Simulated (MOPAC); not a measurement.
# CH$_{3}$GaO$_{2}$: geometry relaxation (part 1 of 2)

The run: geometry relaxation of CH$_{3}$GaO$_{2}$. Method and program: MNDO, closed shell, COSMO solvent (MOPAC 23.2.5).

The geometry comes from this level: GFN2-xTB.

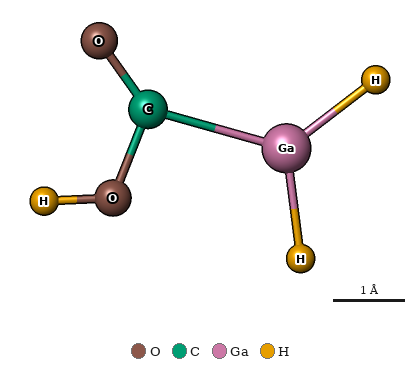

The structure as given in the input (ball-and-stick view, seen on its broad side). Sticks mark near contacts. Bond lengths as drawn: C–Ga 2.04 Å, C–O 1.20 to 1.35 Å, Ga–H 1.58 to 1.59 Å and H–O 0.98 Å.

Input (mol.mop)
```
MNDO EPS=200 RSOLV=3.0 CYCLES=200 SCFCRT=1D-12 BFGS GNORM=0.05 AUX(PRECISION=6) THREADS=1
CH3GaO2

O   0.45410 1 -0.67136 1  1.88520 1
C   0.27704 1 -0.36933 1  0.73812 1
O   0.90657 1 -0.97289 1 -0.29311 1
Ga -0.79987 1  0.92087 1 -0.42395 1
H   1.52392 1 -1.67653 1 -0.01791 1
H  -1.87847 1  1.98025 1  0.07532 1
H  -0.48329 1  0.78899 1 -1.96366 1
```

File mol.xyz
```
7
CH3GaO2
O      0.454100    -0.671360     1.885200
C      0.277040    -0.369330     0.738120
O      0.906570    -0.972890    -0.293110
Ga    -0.799870     0.920870    -0.423950
H      1.523920    -1.676530    -0.017910
H     -1.878470     1.980250     0.075320
H     -0.483290     0.788990    -1.963660
```

Launched with:
```bash
obabel mol.xyz -omop -xk "MNDO EPS=200 RSOLV=3.0 CYCLES=200 SCFCRT=1D-12 BFGS GNORM=0.05 AUX(PRECISION=6) THREADS=1" -O mol.mop
mopac mol.mop
```

Output
```
MOPAC v23.2.5
MNDO CALCULATION RESULTS

 *  MNDO       - The MNDO Hamiltonian to be used
 *  EPS=200    - USE COSMO IMPLICIT SOLVATION MODEL
 *  RSOLV=  3.000
 *  BFGS       - USE THE BFGS GEOMETRY OPTIMIZER
 *  THREADS=1  - MULTI-THREADING NOT USED
 *  CYCLES=    - DO A MAXIMUM OF 200 STEPS
 *  GNORM      - EXIT WHEN GRADIENT NORM DROPS BELOW 0.050
 *  SCFCRT     - DEFAULT SCF CRITERION REPLACED BY   0.100E-11
 *  AUX        - OUTPUT AUXILIARY INFORMATION
MNDO EPS=200 RSOLV=3.0 CYCLES=200 SCFCRT=1D-12 BFGS GNORM=0.05 AUX(PRECISION=6) THREADS=1
 CH3GaO2

   ATOM   CHEMICAL          X               Y               Z
  NUMBER   SYMBOL      (ANGSTROMS)     (ANGSTROMS)     (ANGSTROMS)

     1       O          0.45410000  *  -0.67136000  *   1.88520000  *
     2       C          0.27704000  *  -0.36933000  *   0.73812000  *
     3       O          0.90657000  *  -0.97289000  *  -0.29311000  *
     4      Ga         -0.79987000  *   0.92087000  *  -0.42395000  *
     5       H          1.52392000  *  -1.67653000  *  -0.01791000  *
     6       H         -1.87847000  *   1.98025000  *   0.07532000  *
     7       H         -0.48329000  *   0.78899000  *  -1.96366000  *

          CARTESIAN COORDINATES

    NO.       ATOM           X           Y           Z

     1         O          0.4541     -0.6714      1.8852
     2         C          0.2770     -0.3693      0.7381
     3         O          0.9066     -0.9729     -0.2931
     4        Ga         -0.7999      0.9209     -0.4240
     5         H          1.5239     -1.6765     -0.0179
     6         H         -1.8785      1.9802      0.0753
     7         H         -0.4833      0.7890     -1.9637

           Empirical Formula: C H3 O2 Ga  =     7 atoms

      MOLECULAR POINT GROUP   :   Cs

      RHF CALCULATION, NO. OF DOUBLY OCCUPIED LEVELS = 11

          Geometry optimization using BFGS
  SCF CRITERION =    0.1000E-11
 CYCLE:     1 TIME:   0.016 TIME LEFT:  2.00D  GRAD.:    18.419 HEAT: -38.03617
 CYCLE:     2 TIME:   0.008 TIME LEFT:  2.00D  GRAD.:    22.258 HEAT: -38.25296
 CYCLE:     3 TIME:   0.008 TIME LEFT:  2.00D  GRAD.:    13.957 HEAT: -38.48402
 CYCLE:     4 TIME:   0.008 TIME LEFT:  2.00D  GRAD.:    25.969 HEAT: -38.76063
 CYCLE:     5 TIME:   0.008 TIME LEFT:  2.00D  GRAD.:    15.670 HEAT: -38.85296
 CYCLE:     6 TIME:   0.008 TIME LEFT:  2.00D  GRAD.:     9.231 HEAT: -38.89473
 CYCLE:     7 TIME:   0.008 TIME LEFT:  2.00D  GRAD.:     4.394 HEAT: -38.91426
 CYCLE:     8 TIME:   0.008 TIME LEFT:  2.00D  GRAD.:     3.310 HEAT: -38.92433
 CYCLE:     9 TIME:   0.008 TIME LEFT:  2.00D  GRAD.:     3.173 HEAT: -38.92702
 CYCLE:    10 TIME:   0.031 TIME LEFT:  2.00D  GRAD.:     3.146 HEAT: -38.92734
 CYCLE:    11 TIME:   0.008 TIME LEFT:  2.00D  GRAD.:     2.219 HEAT: -38.92900
 CYCLE:    12 TIME:   0.008 TIME LEFT:  2.00D  GRAD.:     2.859 HEAT: -38.95487
 CYCLE:    13 TIME:   0.008 TIME LEFT:  2.00D  GRAD.:     3.674 HEAT: -38.98221
 CYCLE:    14 TIME:   0.031 TIME LEFT:  2.00D  GRAD.:     3.679 HEAT: -38.98236

                    NO POINT LOWER IN ENERGY THAN THE STARTING POINT
                    COULD BE FOUND IN THE LINE MINIMIZATION
 CYCLE:    15 TIME:   0.031 TIME LEFT:  2.00D  GRAD.:     3.681 HEAT: -38.98236
 CYCLE:    16 TIME:   0.016 TIME LEFT:  2.00D  GRAD.:     5.270 HEAT: -38.98855
 CYCLE:    17 TIME:   0.023 TIME LEFT:  2.00D  GRAD.:     5.107 HEAT: -38.98949
 CYCLE:    18 TIME:   0.023 TIME LEFT:  2.00D  GRAD.:     4.270 HEAT: -38.99160
 CYCLE:    19 TIME:   0.008 TIME LEFT:  2.00D  GRAD.:     6.200 HEAT: -39.01648
 CYCLE:    20 TIME:   0.016 TIME LEFT:  2.00D  GRAD.:     6.164 HEAT: -39.01733
 CYCLE:    21 TIME:   0.008 TIME LEFT:  2.00D  GRAD.:     4.738 HEAT: -39.02958
 CYCLE:    22 TIME:   0.023 TIME LEFT:  2.00D  GRAD.:     4.160 HEAT: -39.03285

                    NO POINT LOWER IN ENERGY THAN THE STARTING POINT
                    COULD BE FOUND IN THE LINE MINIMIZATION
 CYCLE:    23 TIME:   0.039 TIME LEFT:  2.00D  GRAD.:     6.928 HEAT: -39.03285
 CYCLE:    24 TIME:   0.023 TIME LEFT:  2.00D  GRAD.:     2.806 HEAT: -39.05132
 CYCLE:    25 TIME:   0.016 TIME LEFT:  2.00D  GRAD.:     2.683 HEAT: -39.05170
 CYCLE:    26 TIME:   0.016 TIME LEFT:  2.00D  GRAD.:     2.392 HEAT: -39.05410

                    NO POINT LOWER IN ENERGY THAN THE STARTING POINT
                    COULD BE FOUND IN THE LINE MINIMIZATION
 CYCLE:    27 TIME:   0.023 TIME LEFT:  2.00D  GRAD.:     2.405 HEAT: -39.05410
 CYCLE:    28 TIME:   0.031 TIME LEFT:  2.00D  GRAD.:     2.366 HEAT: -39.05421
 CYCLE:    29 TIME:   0.031 TIME LEFT:  2.00D  GRAD.:     2.364 HEAT: -39.05424

                    NO POINT LOWER IN ENERGY THAN THE STARTING POINT
                    COULD BE FOUND IN THE LINE MINIMIZATION
 CYCLE:    30 TIME:   0.023 TIME LEFT:  2.00D  GRAD.:     2.620 HEAT: -39.05424

                    NO POINT LOWER IN ENERGY THAN THE STARTING POINT
                    COULD BE FOUND IN THE LINE MINIMIZATION

                    SINCE COS WAS JUST RESET,THE SEARCH IS BEING ENDED

 -------------------------------------------------------------------------------
 MNDO EPS=200 RSOLV=3.0 CYCLES=200 SCFCRT=1D-12 BFGS GNORM=0.05 AUX(PRECISION=6) THREADS=1
 CH3GaO2

     THE LINE MINIMIZATION FAILED TWICE IN A ROW.   TAKE CARE!
     SCF FIELD WAS ACHIEVED

                              MNDO CALCULATION

          FINAL HEAT OF FORMATION =        -39.05424 KCAL/MOL =    -163.40294 KJ/MOL
          VAN DER WAALS AREA      =        119.49 SQUARE ANGSTROMS

          DIELECTRIC ENERGY       =         -0.62117 EV
          COSMO AREA              =        119.49 SQUARE ANGSTROMS
          COSMO VOLUME            =        101.12 CUBIC ANGSTROMS

          GRADIENT NORM           =          2.36383          =       0.89344 PER ATOM
          IONIZATION POTENTIAL    =         10.606766 EV
          HOMO LUMO ENERGIES (EV) =        -10.607 -0.516
          NO. OF FILLED LEVELS    =         11
          MOLECULAR WEIGHT        =        116.7685         POINT GROUP:  Cs

          MOLECULAR DIMENSIONS (Angstroms)

            Atom       Atom       Distance
            H     6    H     5     4.86063
            H     7    O     1     3.96779
            H     7    H     6     0.07748

          SCF CALCULATIONS        =        125

          WALL-CLOCK TIME         =      0.578 SECONDS
          COMPUTATION TIME        =      0.538 SECONDS

       FINAL  POINT  AND  DERIVATIVES

   PARAMETER     ATOM    TYPE            VALUE        GRADIENT
      1          1  O    CARTESIAN X     0.425288      0.534121  KCAL/ANGSTROM
      2          1  O    CARTESIAN Y    -0.654570     -0.521116  KCAL/ANGSTROM
      3          1  O    CARTESIAN Z     1.891580     -0.835129  KCAL/ANGSTROM
      4          2  C    CARTESIAN X     0.248980     -0.034954  KCAL/ANGSTROM
      5          2  C    CARTESIAN Y    -0.338508     -0.222954  KCAL/ANGSTROM
      6          2  C    CARTESIAN Z     0.715928      1.381968  KCAL/ANGSTROM
      7          3  O    CARTESIAN X     0.924027     -0.454108  KCAL/ANGSTROM
      8          3  O    CARTESIAN Y    -0.991446      0.545835  KCAL/ANGSTROM
      9          3  O    CARTESIAN Z    -0.254531      0.292325  KCAL/ANGSTROM
     10          4 Ga    CARTESIAN X    -0.769725      0.355884  KCAL/ANGSTROM
     11          4 Ga    CARTESIAN Y     0.901626     -0.408275  KCAL/ANGSTROM
     12          4 Ga    CARTESIAN Z    -0.420853     -0.813979  KCAL/ANGSTROM
     13          5  H    CARTESIAN X     1.524348     -0.235793  KCAL/ANGSTROM
     14          5  H    CARTESIAN Y    -1.687474      0.382177  KCAL/ANGSTROM
     15          5  H    CARTESIAN Z    -0.001572     -0.089014  KCAL/ANGSTROM
     16          6  H    CARTESIAN X    -1.797920     -0.031341  KCAL/ANGSTROM
     17          6  H    CARTESIAN Y     1.849185      0.258213  KCAL/ANGSTROM
     18          6  H    CARTESIAN Z     0.281800     -0.482276  KCAL/ANGSTROM
     19          7  H    CARTESIAN X    -0.496452     -0.133809  KCAL/ANGSTROM
     20          7  H    CARTESIAN Y     0.876236     -0.033881  KCAL/ANGSTROM
     21          7  H    CARTESIAN Z    -1.963040      0.546105  KCAL/ANGSTROM

   ATOM   CHEMICAL          X               Y               Z
  NUMBER   SYMBOL      (ANGSTROMS)     (ANGSTROMS)     (ANGSTROMS)

     1       O          0.42528762  *  -0.65457011  *   1.89158009  *
     2       C          0.24898001  *  -0.33850842  *   0.71592780  *
     3       O          0.92402686  *  -0.99144574  *  -0.25453083  *
     4      Ga         -0.76972541  *   0.90162572  *  -0.42085315  *
     5       H          1.52434789  *  -1.68747418  *  -0.00157191  *
     6       H         -1.79792026  *   1.84918539  *   0.28179988  *
     7       H         -0.49645213  *   0.87623631  *  -1.96303996  *

                             CARTESIAN COORDINATES

   1    O        0.425287617    -0.654570113     1.891580093
   2    C        0.248980009    -0.338508425     0.715927802
   3    O        0.924026859    -0.991445737    -0.254530834
   4   Ga       -0.769725409     0.901625715    -0.420853153
   5    H        1.524347892    -1.687474176    -0.001571905
   6    H       -1.797920257     1.849185391     0.281799882
   7    H       -0.496452129     0.876236314    -1.963039957

           Empirical Formula: C H3 O2 Ga  =     7 atoms

      MOLECULAR POINT GROUP   :   Cs

                  EIGENVALUES
 -44.43791 -38.97983 -23.14932 -18.06747 -16.00086 -15.01956 -13.39580 -12.20473
 -12.11964 -11.87754 -10.60677  -0.51605   1.10185   2.18884   2.44422   2.59163
   4.90183   6.61772   7.99195

              NET ATOMIC CHARGES AND DIPOLE CONTRIBUTIONS

  ATOM NO.   TYPE          CHARGE      No. of ELECS.   s-Pop       p-Pop
    1          O          -0.494126        6.4941     1.88128     4.61285
    2          C           0.186198        3.8138     1.36990     2.44390
    3          O          -0.349518        6.3495     1.81292     4.53660
    4         Ga           0.665942        2.3341     0.88900     1.44505
    5          H           0.209679        0.7903     0.79032
    6          H          -0.108152        1.1082     1.10815
    7          H          -0.110023        1.1100     1.11002
 DIPOLE           X         Y         Z       TOTAL
 POINT-CHG.    -2.068     2.676    -3.879     5.146
 HYBRID         1.014    -1.196     0.641     1.694
 SUM           -1.055     1.480    -3.238     3.713

          ATOMIC ORBITAL ELECTRON POPULATIONS

     Atom    s        px        py        pz
    1  O   1.88128   1.65784   1.67203   1.28298
    2  C   1.36990   0.78991   0.84095   0.81304
    3  O   1.81292   1.54328   1.48102   1.51230
    4 Ga   0.88900   0.34629   0.34020   0.75857
    5  H   0.79032
    6  H   1.10815
    7  H   1.11002

 *                    *
 * JOB ENDED NORMALLY *
 *                    *

 TOTAL JOB TIME:             0.59 SECONDS

 == MOPAC DONE ==
```

Trajectory as extended XYZ (Å, eV, eV/Å), 30 frames, from step=0 to step=29
```
7
Properties=species:S:1:pos:R:3:forces:R:3 step=0 energy=-1.64941
O     0.4660   -0.6829    1.8958   -0.0541   0.0783  -0.3268
C     0.2611   -0.3538    0.7254   -0.3419   0.3951   0.1273
O     0.9137   -0.9804   -0.2752   -0.0306   0.0068   0.1659
Ga   -0.7803    0.9017   -0.4115    0.0376  -0.0877   0.1016
H     1.5188   -1.6712   -0.0294    0.1775  -0.1894  -0.1006
H    -1.8605    1.9609    0.0927    0.1805  -0.1965   0.1482
H    -0.4998    0.8042   -1.9263    0.0310  -0.0066  -0.1156
7
Properties=species:S:1:pos:R:3:forces:R:3 step=1 energy=-1.65881
O     0.4657   -0.6825    1.8945   -0.1530   0.1866  -0.4189
C     0.2544   -0.3478    0.7246    0.0090  -0.0203   0.6174
O     0.9120   -0.9791   -0.2673    0.1619  -0.1868  -0.0635
Ga   -0.7742    0.8944   -0.4057   -0.0832   0.1064  -0.3672
H     1.5237   -1.6757   -0.0323   -0.0654   0.0756  -0.0575
H    -1.8449    1.9437    0.1058    0.1252  -0.1573   0.1785
H    -0.4938    0.8051   -1.9520    0.0056  -0.0041   0.1113
7
Properties=species:S:1:pos:R:3:forces:R:3 step=2 energy=-1.66883
O     0.4629   -0.6803    1.8923   -0.1400   0.1479  -0.1261
C     0.2502   -0.3441    0.7260    0.1004  -0.1026   0.3208
O     0.9121   -0.9796   -0.2634    0.1439  -0.1627  -0.1218
Ga   -0.7726    0.8922   -0.4140   -0.0416   0.0572  -0.1884
H     1.5261   -1.6780   -0.0350   -0.1369   0.1504  -0.0043
H    -1.8293    1.9254    0.1224    0.0570  -0.0867   0.1680
H    -0.4888    0.8050   -1.9414    0.0170  -0.0035  -0.0482
7
Properties=species:S:1:pos:R:3:forces:R:3 step=3 energy=-1.68082
O     0.4521   -0.6725    1.8881   -0.0318  -0.0356   0.6562
C     0.2428   -0.3371    0.7297    0.1950  -0.1192  -0.8004
O     0.9141   -0.9823   -0.2596   -0.1320   0.1391  -0.0417
Ga   -0.7679    0.8872   -0.4426    0.1337  -0.1399   0.0739
H     1.5283   -1.6799   -0.0403   -0.1096   0.1062   0.1168
H    -1.7918    1.8788    0.1781   -0.0508   0.0335   0.0978
H    -0.4708    0.8054   -1.9675   -0.0044   0.0159  -0.1027
7
Properties=species:S:1:pos:R:3:forces:R:3 step=4 energy=-1.68482
O     0.4518   -0.6728    1.8899   -0.0580   0.0214   0.3737
C     0.2450   -0.3385    0.7279    0.1580  -0.1126  -0.4716
O     0.9135   -0.9817   -0.2610   -0.0794   0.0847  -0.0475
Ga   -0.7660    0.8858   -0.4422    0.0813  -0.0746   0.0182
H     1.5269   -1.6787   -0.0385   -0.0844   0.0798   0.0877
H    -1.7956    1.8822    0.1794   -0.0108  -0.0099   0.0816
H    -0.4732    0.8076   -1.9755   -0.0068   0.0112  -0.0421
7
Properties=species:S:1:pos:R:3:forces:R:3 step=5 energy=-1.68664
O     0.4493   -0.6717    1.8912   -0.0641   0.0492   0.1882
C     0.2464   -0.3390    0.7263    0.1141  -0.0908  -0.2691
O     0.9130   -0.9813   -0.2621   -0.0375   0.0437  -0.0476
Ga   -0.7629    0.8834   -0.4459    0.0446  -0.0332   0.0156
H     1.5257   -1.6777   -0.0371   -0.0619   0.0555   0.0664
H    -1.7930    1.8775    0.1900    0.0130  -0.0326   0.0540
H    -0.4740    0.8105   -1.9853   -0.0083   0.0082  -0.0075
7
Properties=species:S:1:pos:R:3:forces:R:3 step=6 energy=-1.68748
O     0.4450   -0.6694    1.8925   -0.0573   0.0601   0.0300
C     0.2478   -0.3394    0.7245    0.0669  -0.0598  -0.1096
O     0.9125   -0.9809   -0.2635    0.0022   0.0038  -0.0287
Ga   -0.7587    0.8802   -0.4511    0.0067   0.0056   0.0262
H     1.5243   -1.6766   -0.0354   -0.0349   0.0256   0.0423
H    -1.7862    1.8670    0.2068    0.0252  -0.0405   0.0224
H    -0.4750    0.8145   -1.9961   -0.0089   0.0051   0.0173
7
Properties=species:S:1:pos:R:3:forces:R:3 step=7 energy=-1.68792
O     0.4395   -0.6662    1.8936   -0.0361   0.0537  -0.0854
C     0.2492   -0.3397    0.7225    0.0085  -0.0166   0.0125
O     0.9122   -0.9807   -0.2650    0.0409  -0.0351  -0.0065
Ga   -0.7546    0.8773   -0.4549   -0.0239   0.0377   0.0350
H     1.5227   -1.6755   -0.0333   -0.0014  -0.0119   0.0190
H    -1.7770    1.8533    0.2254    0.0192  -0.0297  -0.0003
H    -0.4774    0.8193   -2.0036   -0.0072   0.0019   0.0257
```
